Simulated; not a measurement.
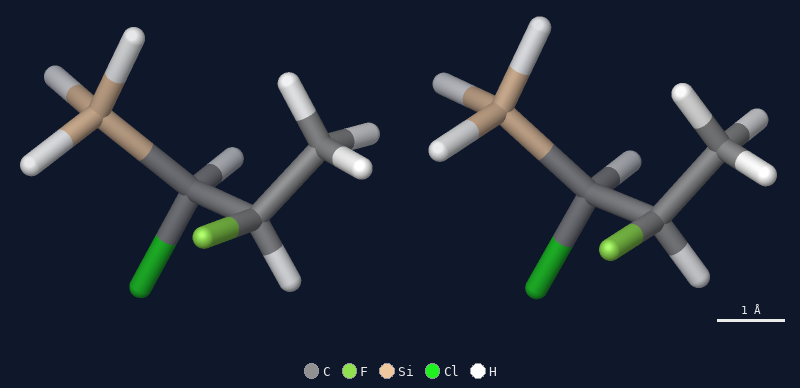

Two geometries of C3H8ClFSi, drawn at one scale. One is the start of a relaxation, the other its converged end. Style: stick. Shown at a tilt.

Computed with an electronic-structure code, RKS r2SCANh/6-31G*. Set-up: no spin polarisation; force threshold 0.015 eV/Å; at most 40 steps.

Which one is relaxed?

Answer. The left one is the relaxed one. The run was meant to prepare an end point of a later path (torsion) calculation, from a guessed geometry; whether the relaxed structure still is that end point isn't judged here. An H atom moves most after the best rigid fit: 0.43 Å. By element the largest moves are H 0.43 Å, F 0.23 Å, C 0.13 Å, Si 0.09 Å, Cl 0.09 Å. Among the contacts that change: C–H 1.178 → 1.094 Å, H–Si 1.548 → 1.484 Å, C–F 1.342 → 1.396 Å, C–H 1.045 → 1.093 Å. Bond angles that change, for instance: C–C–Si 119.9° → 114.1°, C–C–C 118.0° → 112.5°, H–C–H 113.7° → 108.5°. The energy falls by 0.446 eV in 10 geometry steps. Largest force component: 3.7 eV/Å at the start, 0.0039 eV/Å at the end. Cost: 40 s on 2 threads of Intel(R) Xeon(R) 6975P-C (Granite Rapids) (shared host), peak memory 0.33 GiB.
